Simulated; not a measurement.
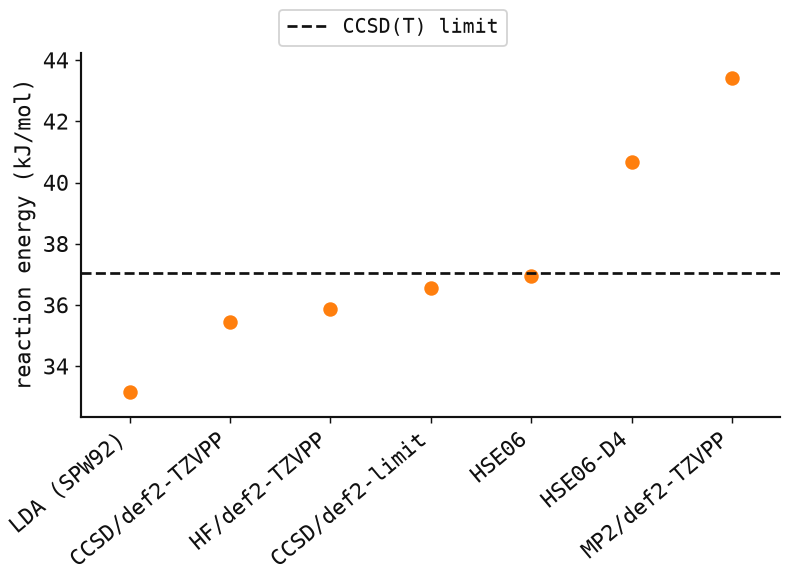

Electronic reaction energy of CH₃BiCl₂O (C[O][Bi]([Cl])[Cl]) + HF (F) → CH₃BiClFO (C[O][Bi]([F])[Cl]) + HCl (Cl) (SMILES in brackets) at several levels (functionals in def2-TZVPP unless a basis is named), isolated molecules at PBE0-D4 triple-zeta geometries, minima by their frequencies, no zero-point or thermal terms. The line is frozen-core CCSD(T) at the basis limit (MP2 extrapolated from triple and quadruple zeta, plus CCSD(T) less MP2 in a smaller set). No dispersion term is added to HSE06. The distance of CCSD/def2-TZVPP and MP2/def2-TZVPP to the limit includes basis error. Core potentials past Kr.

Question: What range do the values span, the line included?

Answer: From 33.2 kJ/mol (LDA (SPW92)) to 43.4 kJ/mol (MP2/def2-TZVPP).

Question: What do zero-point energy and temperature add?

Answer: Zero-point change −5.1 kJ/mol; at 298.15 K and 1 bar the CCSD(T) limit plus thermal terms gives an enthalpy of reaction of 31.2 and a free energy of 30.1 kJ/mol (harmonic PBE0-D4 modes, ideal gas).

Known limits of this run: outer-core shells are correlated without core-valence functions, which makes the correlated values less sure; spin-orbit coupling is left out, and with Bi it can shift these values; one conformer of each flexible molecule.
